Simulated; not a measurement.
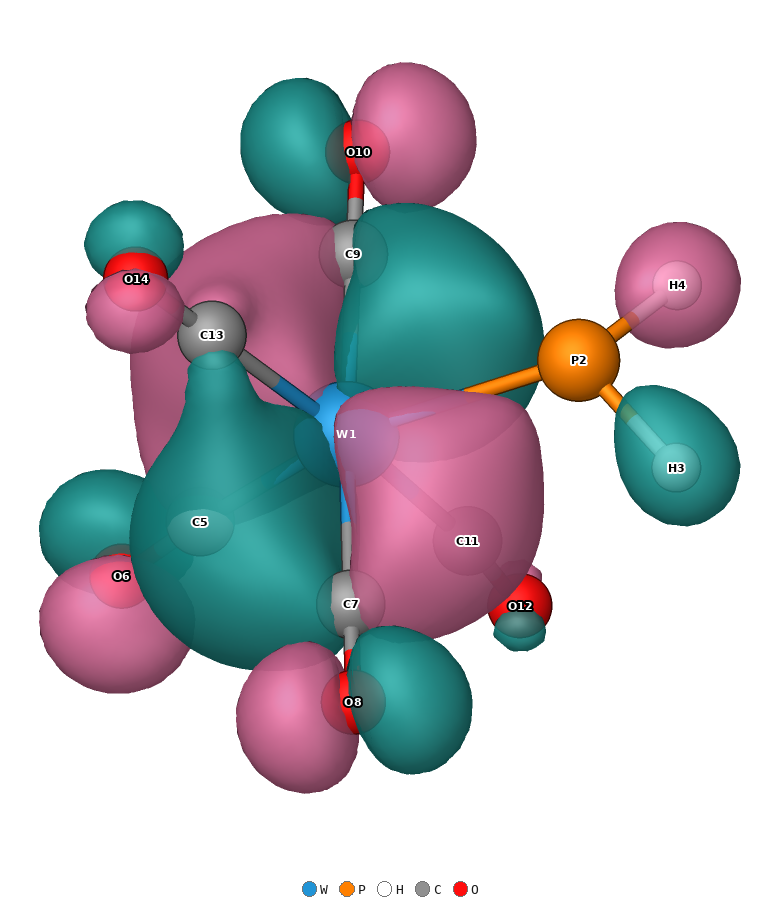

C5H2O5PW (charge −1, triplet). The HOMO (β) at ±0.06 Å⁻³ᐟ² (teal and pink are the two phases), seen at a tilt.

Geometry: PBE-D4/def2-SVP; core potentials replace the inner electrons of W; the highest occupied orbital lies above zero, a sign that basis and functional describe the outermost electron poorly.

Theory: UKS PBE0-D4/def2-SVP.

```
atom    x (Å)    y (Å)    z (Å)
   W   0.0024  -0.2405  -0.2479
   P  -0.0163   0.1077   2.2760
   H   1.0449   0.8864   2.8741
   H  -1.0913   0.8792   2.8589
   C   0.0151   0.0788  -2.2422
   O   0.0222   0.3523  -3.3900
   C   2.0574  -0.2767  -0.1397
   O   3.2327  -0.2884  -0.0824
   C  -2.0539  -0.2724  -0.1682
   O  -3.2299  -0.2813  -0.1274
   C   0.0067   1.8546  -0.3752
   O   0.0103   3.0068  -0.6180
   C   0.0003  -2.3140  -0.2958
   O  -0.0007  -3.4926  -0.3221
```

**Describe this orbital and give its energy.**

Its weight (Hirshfeld) is mainly on W1 (about 45 %), C7 (about 10 %), C9 (about 10 %), C5 (about 10 %), O6 (about 5 %), O8 (about 5 %) and O10 (about 5 %). Its energy is −2.49 eV.

Timing: the PBE0-D4/def2-SVP single point behind this (14 atoms in its input) took 14 s of wall time on 4 threads of Arm Neoverse V1. Command: `dft run in.yaml --threads 4 --pin off --events-out ev --progress --plain --max-ram 6963MiB`. The host was shared, so the time is rough. The program was a development build.
